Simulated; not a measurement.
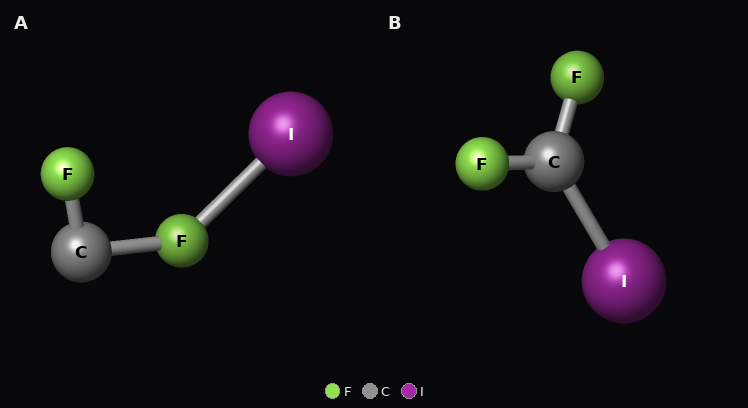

2 stationary structures of one formula. The species has charge +1 and is a spin singlet. Geometries: PBE0-D4/def2-TZVP. Electronic energies: RHF-CCSD(T) (frozen core)/def2-TZVPP, without zero-point energy. No frequency run is at hand to confirm each as a minimum.

Which is lowest in energy, and by how much?

B is lowest (C2v); A lies 345.7 kJ/mol above it (Cs).

Timing: of two timed runs behind this (CCSD(T)/def2-TZVPP), the shorter needed 15 s of wall time and the longer 33 s, on 2 threads of Intel Xeon Platinum 8259CL. Shared hosts; development build.
